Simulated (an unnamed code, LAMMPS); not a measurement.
# A frame of liquid ZrO2 from 3073 K, run at 900 K (126 atoms): a short ab initio trajectory, part 2 of 3

Aim: follow a frame of liquid ZrO2 from 3073 K, run at 900 K (126 atoms) for a short time with forces from DFT, then look at structure and electrons in the last frame.

unnamed code; Kohn-Sham DFT, PBE, PAW (set soft_2), plane waves.

The cell: 84 O and 42 Zr. The starting topology of bonds comes from the classical model. The cell was made at 3073 K but the dynamics is set to 900 K: the trajectory isn't one at 3073 K. Only the Γ point is sampled, in a cell whose shortest periodic width is 12 Å.

So far. Step 3 (Single point at the start): Neighbours are counted within 2.88 Å (O-Zr).

## Step 4: Dynamics started at 900 K

A Nosé–Hoover thermostat steers the temperature while disturbing the dynamics little. The time step is 1.0 fs.

input.yaml

```yaml
crystal:
  lattice:
    - [12.28163, 0.0, 0.0]
    - [0.0, 12.28163, 0.0]
    - [0.0, 0.0, 12.28163]
  atoms:
    [... the 126 atom lines of step 3 ...]
kpoints:
  mp_grid: { grid: [1, 1, 1] }
hamiltonian:
  xc: pbe
scf:
  occupations: { method: gaussian, width: 0.05 }
output:
  forces: true
md:
  timestep: 1.0
  n_steps: 80
  ensemble: nvt_nose_hoover
  temperature: 900
  initial_velocities: maxwell_boltzmann
  seed: 1369
```

Launch:

```
dft run input.yaml --threads 4 --pin off --max-ram 8192MiB --backend cpu --events-out ev --progress --plain --runs-dir out
```

Numbers of over 12 decimals in the logs are rounded to 6 here.

The log of the run:

```text
Warning: md: disabling space-group detection — thermal motion breaks the input geometry's symmetry, so no spatial operation reduces the k-mesh or symmetrises the density; time reversal is kept, so that k and −k are solved as one point where they differ and the mesh holds both, and exact exchange and, on two spinor components, a DFT+U term hold to it where the run has them: [...]
[...]
Crystal: 126 atoms, lattice volume = 1852.542 Å³
Basis set: ecut = 420 eV, 36257 PW (Γ), exchange–correlation on 180×180×180 points (8 copies of the dense FFT grid, shifted against one another)
Bands: 630, of which v1, the nominal top of the filled ones, is band 504 counted from 1 (503 counted from 0)
Symmetry: 1 space group operations
k-points: 1
[...]
SCF iter   1: F=—  HF=-223549.334319 eV  |F-HF|=—  |Δ(HF+E_count)|=         —  Δρ=5.14e-3  dr2=5.01e-1  ethr=1.77e-3  ⟨swp⟩=4.0  Hψ=2321  notcnv=0  defer=47
[...]
SCF iter  12: F=-223549.276889 eV  HF=-223549.276889 eV  |F-HF|=5.18e-9  |Δ(HF+E_count)|=   5.06e-8  Δρ=1.53e-6  dr2=5.04e-8  ethr=9.92e-12  ⟨swp⟩=4.0  Hψ=1511  notcnv=0
SCF 1 converged in 12 iterations: F = -223549.276889 eV  dr2 = 5.04e-8
[...]
md step     0: t =     0.00 fs  T =   900.0 K  F+E_penalty+E_count = -223549.27688938 eV  E_kin = 14.541750 eV  conserved = -223534.73513950 eV  (12 SCF iters)
[... from here on, the SCF cycles and remarks between the steps are left out ...]
md step     1: t =     1.00 fs  T =   891.2 K  F+E_penalty+E_count = -223549.13369393 eV  E_kin = 14.398941 eV  conserved = -223534.73475653 eV  (10 SCF iters)
md step     2: t =     2.00 fs  T =   891.7 K  F+E_penalty+E_count = -223549.14239555 eV  E_kin = 14.407593 eV  conserved = -223534.73483432 eV  (10 SCF iters)
md step     3: t =     3.00 fs  T =   901.5 K  F+E_penalty+E_count = -223549.30163262 eV  E_kin = 14.566357 eV  conserved = -223534.73535835 eV  (10 SCF iters)
md step     4: t =     4.00 fs  T =   920.1 K  F+E_penalty+E_count = -223549.60287595 eV  E_kin = 14.866723 eV  conserved = -223534.73627905 eV  (11 SCF iters)
md step     5: t =     5.00 fs  T =   946.5 K  F+E_penalty+E_count = -223550.03120283 eV  E_kin = 15.293782 eV  conserved = -223534.73752068 eV  (4 SCF iters)
md step     6: t =     6.00 fs  T =   979.6 K  F+E_penalty+E_count = -223550.56647647 eV  E_kin = 15.827391 eV  conserved = -223534.73899339 eV  (4 SCF iters)
md step     7: t =     7.00 fs  T =  1017.7 K  F+E_penalty+E_count = -223551.18477082 eV  E_kin = 16.443587 eV  conserved = -223534.74060455 eV  (3 SCF iters)
md step     8: t =     8.00 fs  T =  1059.3 K  F+E_penalty+E_count = -223551.85990266 eV  E_kin = 17.116116 eV  conserved = -223534.74225898 eV  (4 SCF iters)
md step     9: t =     9.00 fs  T =  1102.8 K  F+E_penalty+E_count = -223552.56496701 eV  E_kin = 17.817965 eV  conserved = -223534.74386557 eV  (3 SCF iters)
md step    10: t =    10.00 fs  T =  1146.4 K  F+E_penalty+E_count = -223553.27380362 eV  E_kin = 18.522830 eV  conserved = -223534.74534200 eV  (11 SCF iters)
md step    11: t =    11.00 fs  T =  1188.7 K  F+E_penalty+E_count = -223553.96235279 eV  E_kin = 19.206481 eV  conserved = -223534.74661372 eV  (4 SCF iters)
md step    12: t =    12.00 fs  T =  1228.4 K  F+E_penalty+E_count = -223554.60986007 eV  E_kin = 19.847967 eV  conserved = -223534.74762509 eV  (4 SCF iters)
md step    13: t =    13.00 fs  T =  1264.5 K  F+E_penalty+E_count = -223555.19988283 eV  E_kin = 20.430644 eV  conserved = -223534.74832940 eV  (4 SCF iters)
md step    14: t =    14.00 fs  T =  1296.2 K  F+E_penalty+E_count = -223555.72103781 eV  E_kin = 20.942928 eV  conserved = -223534.74869485 eV  (4 SCF iters)
md step    15: t =    15.00 fs  T =  1323.1 K  F+E_penalty+E_count = -223556.16740973 eV  E_kin = 21.378695 eV  conserved = -223534.74872736 eV  (4 SCF iters)
md step    16: t =    16.00 fs  T =  1345.3 K  F+E_penalty+E_count = -223556.53855245 eV  E_kin = 21.737298 eV  conserved = -223534.74845587 eV  (4 SCF iters)
md step    17: t =    17.00 fs  T =  1363.0 K  F+E_penalty+E_count = -223556.83903406 eV  E_kin = 22.023119 eV  conserved = -223534.74792939 eV  (4 SCF iters)
md step    18: t =    18.00 fs  T =  1376.7 K  F+E_penalty+E_count = -223557.07753995 eV  E_kin = 22.244662 eV  conserved = -223534.74722912 eV  (3 SCF iters)
md step    19: t =    19.00 fs  T =  1387.2 K  F+E_penalty+E_count = -223557.26561209 eV  E_kin = 22.413297 eV  conserved = -223534.74645439 eV  (5 SCF iters)
md step    20: t =    20.00 fs  T =  1395.1 K  F+E_penalty+E_count = -223557.41618293 eV  E_kin = 22.541810 eV  conserved = -223534.74569825 eV  (11 SCF iters)
md step    21: t =    21.00 fs  T =  1401.4 K  F+E_penalty+E_count = -223557.54211181 eV  E_kin = 22.642944 eV  conserved = -223534.74503841 eV  (4 SCF iters)
md step    22: t =    22.00 fs  T =  1406.7 K  F+E_penalty+E_count = -223557.65494347 eV  E_kin = 22.728154 eV  conserved = -223534.74452975 eV  (4 SCF iters)
md step    23: t =    23.00 fs  T =  1411.5 K  F+E_penalty+E_count = -223557.76406838 eV  E_kin = 22.806777 eV  conserved = -223534.74418960 eV  (4 SCF iters)
[...]
md step    73: t =    73.00 fs  T =  1380.8 K  F+E_penalty+E_count = -223561.20249292 eV  E_kin = 22.310851 eV  conserved = -223534.74775210 eV  (4 SCF iters)
md step    74: t =    74.00 fs  T =  1370.2 K  F+E_penalty+E_count = -223561.10790915 eV  E_kin = 22.139668 eV  conserved = -223534.74743297 eV  (4 SCF iters)
md step    75: t =    75.00 fs  T =  1359.8 K  F+E_penalty+E_count = -223561.01380877 eV  E_kin = 21.970470 eV  conserved = -223534.74721550 eV  (4 SCF iters)
md step    76: t =    76.00 fs  T =  1349.7 K  F+E_penalty+E_count = -223560.92421267 eV  E_kin = 21.807216 eV  conserved = -223534.74712302 eV  (4 SCF iters)
md step    77: t =    77.00 fs  T =  1340.1 K  F+E_penalty+E_count = -223560.84134737 eV  E_kin = 21.652073 eV  conserved = -223534.74715910 eV  (3 SCF iters)
md step    78: t =    78.00 fs  T =  1331.0 K  F+E_penalty+E_count = -223560.76556462 eV  E_kin = 21.505340 eV  conserved = -223534.74730819 eV  (4 SCF iters)
md step    79: t =    79.00 fs  T =  1322.3 K  F+E_penalty+E_count = -223560.69560715 eV  E_kin = 21.365729 eV  conserved = -223534.74753268 eV  (3 SCF iters)
md step    80: t =    80.00 fs  T =  1314.0 K  F+E_penalty+E_count = -223560.62922373 eV  E_kin = 21.230986 eV  conserved = -223534.74776675 eV  (9 SCF iters)
SCF converged after 9 iterations
Free energy (F): -223560.629224 eV
[...]
Internal energy: -223560.629224 eV  (E = F + TS)
E sigma→0 (E₀):  -223560.629224 eV
Fermi energy:    9.053113 eV
[...]
--- Forces (eV/Å), atoms counted from 1 ---
  atom   1  O      0.73824394     1.87436724     1.57069229
  atom   2  O      1.67292507    -0.09671391    -0.55322102
  atom   3  O     -1.94405422     0.38555736    -0.01843016
  atom   4  O      0.23672411    -1.17930912     0.46237156
  atom   5  O     -1.77905643     1.17039286    -0.92918667
  atom   6  O      0.44069197    -0.29411254    -0.90948439
  atom   7  O      0.52001396     0.47210396     0.80111980
  atom   8  O     -1.27709613    -0.07263532    -0.29521127
  atom   9  O      0.18331622     1.17301294     0.32310426
  atom  10  O     -0.06934247    -2.70041964    -2.44308361
  atom  11  O      1.14211991    -0.27603003     0.70750950
  atom  12  O      0.03486097    -1.04671208    -2.25040590
  atom  13  O      1.35233859    -0.16359022    -0.02739073
  atom  14  O     -0.75521311     0.33175971     0.35278479
[...]
atom 125  Zr     0.52468341     1.25518586     1.39179158
  atom 126  Zr     1.04397290    -2.41851270    -0.67423609
  max |Σ_I F_I| component: 1.83e-4 eV/Å
--- MD trajectory: 80 steps, t = 0.0 → 80.0 fs ---
  final state: T = 1314.0 K   F+E_penalty+E_count = -223560.62922373 eV   E_kin = 21.230986 eV
  conserved energy: peak-to-peak 1.528e-2 eV (1.213e-4 eV/atom) over 80.0 fs
```

Wall time 30 min (4 threads of Arm Neoverse V2, shared host); peak memory 3.3 GiB; 2 h of CPU time.

The program notes that it switched symmetry off.

The trajectory, sampled:

```csv
time (fs),T (K),potential (meV/atom),conserved (meV/atom)
0.0,900,0.0,0.00
5.0,947,-6.0,-0.02
11.0,1189,-37.2,-0.09
16.0,1345,-57.6,-0.11
21.0,1401,-65.6,-0.08
27.0,1433,-71.4,-0.07
32.0,1472,-78.4,-0.08
37.0,1508,-85.7,-0.10
43.0,1479,-86.0,-0.10
48.0,1407,-80.3,-0.08
53.0,1359,-77.9,-0.07
59.0,1378,-84.7,-0.09
64.0,1421,-93.8,-0.12
69.0,1417,-96.7,-0.11
75.0,1360,-93.2,-0.10
80.0,1314,-90.1,-0.10
```

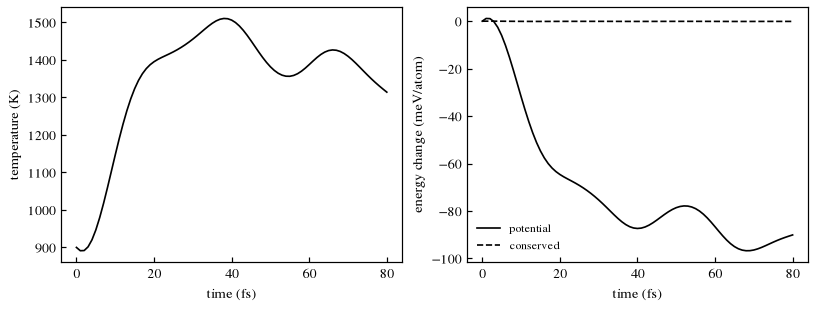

Temperature and energies against time.

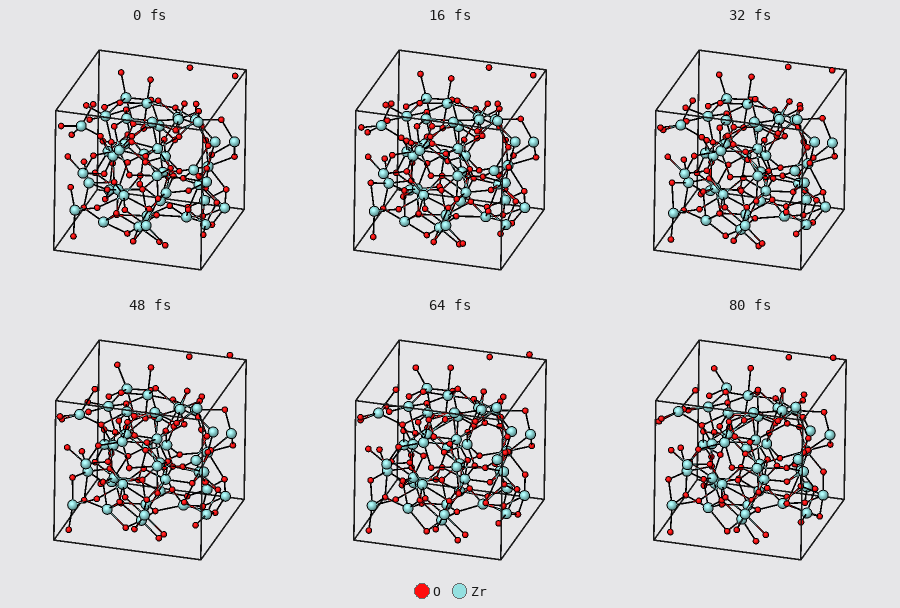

6 frames of the run. Bonds to atoms that aren't drawn are left out.

Mean square displacement from the first frame to the last: O 0.27 Å², Zr 0.15 Å².

Mean square displacement against time lag:

```csv
time lag (fs),O (Å²),Zr (Å²)
1.0,2.0e-4,4.1e-5
5.0,0.00490,0.00105
9.0,0.0155,0.00340
14.0,0.0357,0.00819
18.0,0.0555,0.0134
22.0,0.0769,0.0198
27.0,0.103,0.0293
31.0,0.123,0.0378
35.0,0.141,0.0471
40.0,0.161,0.0594
```

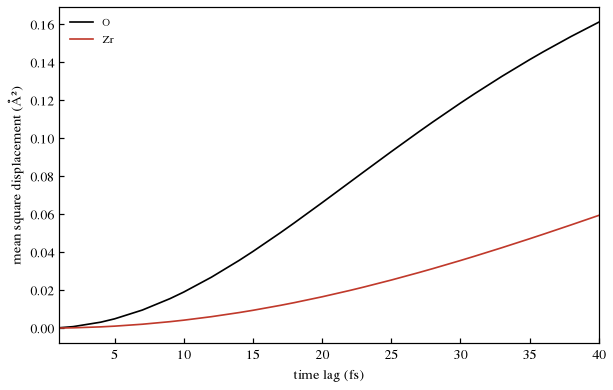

Mean square displacement against time lag.

Over the second half of 80 fs the temperature averages 1398 K, falling from about 1455 to 1356 K (means over the first and last quarter of that half). The conserved energy stays within 0.12 meV/atom, peak to peak. From first frame to last O has the largest mean square displacement, 0.27 Å² at the end; the farthest move is 1.20 Å. The mean temperature of 1398 K lies well off the 900 K of the input, so the thermostat hasn't yet brought the run to equilibrium. The count of bonds goes from 261 in the first frame to 260 in the last, by one set of cutoffs: 9 pairs passed out of them and 8 came within. The run spans 0.08 ps, too short for its means to be equilibrium values.

## Step 5: Local order late in the run

The g(r) is a mean over the second half; what follows it is taken at the last frame.

Bonds before and after, by the cutoffs listed below:

```csv
pair,bonds before,bonds after,mean before (Å),mean after (Å),spread before (Å),spread after (Å)
O-Zr,261,260,2.233,2.216,0.231,0.222
```

Density 4.64 g/cm³, 14.70 Å³ an atom.

Mean of 15 frames. g(r), total and by pair (bins of 0.2 Å):

```csv
r (Å),total,O-O,O-Zr,Zr-Zr
1.70,0.01,0.00,0.03,0.00
1.90,0.88,0.00,1.99,0.00
2.10,2.36,0.00,5.32,0.00
2.30,1.24,0.14,2.66,0.00
2.50,0.82,1.07,0.77,0.00
2.70,1.12,2.10,0.41,0.00
2.90,0.93,1.84,0.24,0.04
3.10,0.93,1.68,0.28,0.57
3.30,0.95,1.38,0.27,1.89
3.50,0.99,1.08,0.47,2.75
3.70,0.93,0.83,0.76,1.98
3.90,1.01,0.78,0.92,2.34
4.10,1.02,0.85,1.14,1.23
4.30,0.92,0.76,1.19,0.51
4.50,0.93,0.71,1.27,0.48
4.70,0.98,0.73,1.33,0.55
4.90,1.04,0.83,1.34,0.65
5.10,1.08,1.09,1.17,0.66
5.30,1.12,1.23,1.12,0.65
5.50,1.04,1.17,0.97,0.80
5.70,0.99,1.17,0.84,0.82
5.90,0.96,1.09,0.81,1.04
```

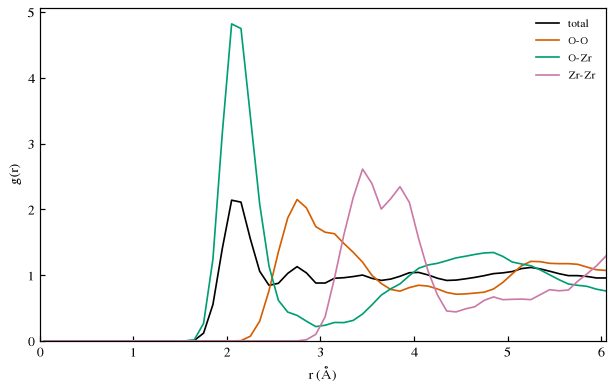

Pair distribution functions, lightly smoothed.

Bonds by pair of elements; cutoffs follow the first minimum of g(r), held within bounds set by covalent radii, and pairs that aren't listed don't count as bonded:

```csv
pair A-B,cutoff (Å),bonds,mean length (Å),spread (Å),shortest (Å),B about A,A about B
O-Zr,2.98,260,2.22,0.222,1.80,3.10,6.19
```

How many atoms have how many bonded neighbours:

```csv
element,mean,2,3,4,5,6,7
O,3.10,5,66,13,0,0,0
Zr,6.19,0,0,0,5,24,13
```

Bond angles, per cent of each kind in bins of 5°:

```csv
angle (°),O-Zr-O,Zr-O-Zr
55–60,0.4,0.0
60–65,3.1,0.0
65–70,3.5,0.0
70–75,10.7,0.4
75–80,11.4,0.4
80–85,7.9,1.4
85–90,7.0,3.2
90–95,6.4,7.1
95–100,7.3,13.9
100–105,4.5,14.9
105–110,3.2,10.0
110–115,3.5,7.8
115–120,3.4,9.2
120–125,2.8,5.3
125–130,3.2,7.1
130–135,2.3,5.0
135–140,3.2,3.9
140–145,4.0,4.3
145–150,2.1,2.9
150–155,3.7,1.1
155–160,1.6,0.4
160–165,2.6,1.1
165–170,1.6,0.4
170–175,0.4,0.4
```

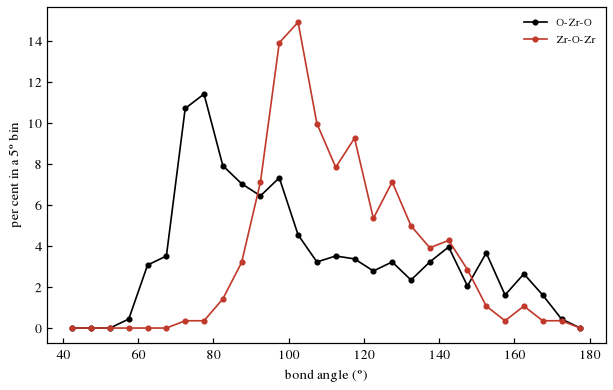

Distributions of the most common bond angles.

Bond angles (no mean is given where the spread exceeds 20°):

```csv
angle,count,mean (°),spread (°)
O-Zr-O,683,-,-
Zr-O-Zr,281,113,18.4
```

Bond length by coordination (bonds to H left out):

```csv
element,coordination,atoms,mean bond length (Å)
O,2,5,2.09
O,3,66,2.19
O,4,13,2.36
Zr,5,5,2.14
Zr,6,24,2.18
Zr,7,13,2.29
```

First main peaks of g(r), for some of the pairs, lie near 2.8 Å (O-O) and 2.1 Å (O-Zr). Counting bonds as in the table, 79 % of O atoms have 3 and 57 % of Zr atoms have 6 bonded neighbours. Bonds at O atoms with 2 neighbours average 2.09 Å, against 2.36 Å at those with 4.

[end of part 2 of 3]

[Logs are printed without paths, hosts, clocks, repeated set-up lines and the standing remarks that a program may print on its own settings, such as how far it seeks lower states.]

[Hosts, paths, dates, database ids (printed as entryN), source tags and the programs' standing remarks are cut or masked in the printed files.]
